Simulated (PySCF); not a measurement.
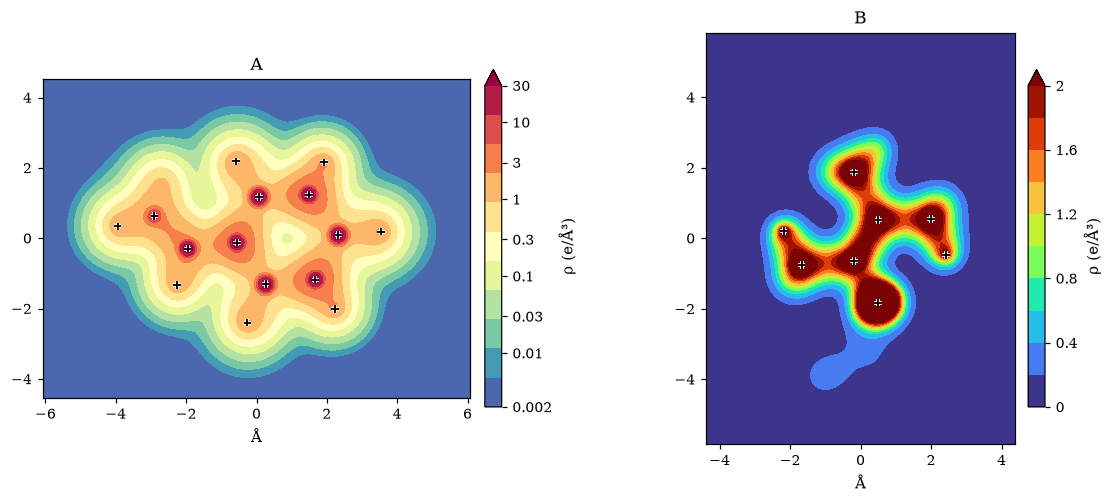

The electron density of 2 systems, each on a plane through atoms (crosses mark nuclei in the plane).

Theory: PySCF 2.14.0, B3LYP/def2-SVPD, SCF density, gas phase.

System 1: C₇H₁₄GeO (SMILES C=CC/C(C)=C(\C)[O][GeH3]), the plane of atoms C4, C6 and C7. Geometry: PBE0-D3(BJ)/def2-SVP.

```yaml
atoms:
  - { symbol: C, position_ang: [-3.0333, -1.1610, 0.0254] }
  - { symbol: C, position_ang: [-2.3842, -0.0088, -0.1486] }
  - { symbol: C, position_ang: [-1.5136, 0.6594, 0.8746] }
  - { symbol: C, position_ang: [-0.1238, 0.9470, 0.3487] }
  - { symbol: C, position_ang: [0.1026, 2.3163, -0.2132] }
  - { symbol: C, position_ang: [0.8514, 0.0163, 0.3542] }
  - { symbol: C, position_ang: [0.7135, -1.3861, 0.8558] }
  - { symbol: O, position_ang: [2.0997, 0.3471, -0.0886] }
  - { symbol: Ge, position_ang: [3.0496, -0.6446, -1.2452] }
  - { symbol: H, position_ang: [-2.9836, -1.7055, 0.9748] }
  - { symbol: H, position_ang: [-3.6422, -1.6023, -0.7680] }
  - { symbol: H, position_ang: [-2.4590, 0.5030, -1.1167] }
  - { symbol: H, position_ang: [-1.9742, 1.6213, 1.1626] }
  - { symbol: H, position_ang: [-1.4890, 0.0501, 1.7915] }
  - { symbol: H, position_ang: [-0.0263, 3.0880, 0.5658] }
  - { symbol: H, position_ang: [-0.6333, 2.5458, -1.0039] }
  - { symbol: H, position_ang: [1.1103, 2.4184, -0.6336] }
  - { symbol: H, position_ang: [0.8677, -2.1128, 0.0379] }
  - { symbol: H, position_ang: [1.4761, -1.5953, 1.6240] }
  - { symbol: H, position_ang: [-0.2784, -1.5891, 1.2740] }
  - { symbol: H, position_ang: [4.1414, 0.3182, -1.7239] }
  - { symbol: H, position_ang: [2.1244, -1.0988, -2.3905] }
  - { symbol: H, position_ang: [3.6553, -1.8586, -0.5171] }
```

System 2: C₂H₈B₃N₃ (SMILES C=CN1BNBNB1), the plane of atoms B6, N7 and H15. Geometry: PBE0-D3(BJ)/def2-SVP.

| atom | x (Å) | y (Å) | z (Å) |
| --- | --- | --- | --- |
| C | 2.8137 | -0.1799 | 0.4787 |
| C | 1.7962 | 0.5877 | 0.0797 |
| N | 0.4305 | 0.2481 | -0.0027 |
| B | -0.4556 | 1.1750 | -0.6584 |
| N | -1.8348 | 0.8510 | -0.7815 |
| B | -2.3922 | -0.3562 | -0.2703 |
| N | -1.4901 | -1.2435 | 0.3873 |
| B | -0.1024 | -0.9757 | 0.5457 |
| H | 2.6892 | -1.2142 | 0.8023 |
| H | 3.8209 | 0.2388 | 0.4865 |
| H | 1.9979 | 1.6133 | -0.2454 |
| H | -0.0205 | 2.2139 | -1.0969 |
| H | -2.4411 | 1.5123 | -1.2483 |
| H | -3.5674 | -0.6131 | -0.3831 |
| H | -1.8526 | -2.1034 | 0.7775 |
| H | 0.5987 | -1.7570 | 1.1374 |

Which map belongs to which system?

Answer. Panel A is system 2, C₂H₈B₃N₃: the plane holds C, N, B and H. C–C (1.34 Å): ρ is about 2.3 e/Å³ halfway. Panel B is system 1, C₇H₁₄GeO: the plane holds C, O and H. C–C (1.35 Å): the density is about 2.3 e/Å³ at the midpoint.

Timing: of two timed runs behind this (TDDFT B3LYP/def2-SVPD; inputs of 16 to 23 atoms), the shorter took 68 s of wall time and the longer 3.9 min, on one thread of Arm Neoverse V1 or Arm Neoverse V2. The hosts were shared with other jobs, which can slow a run.
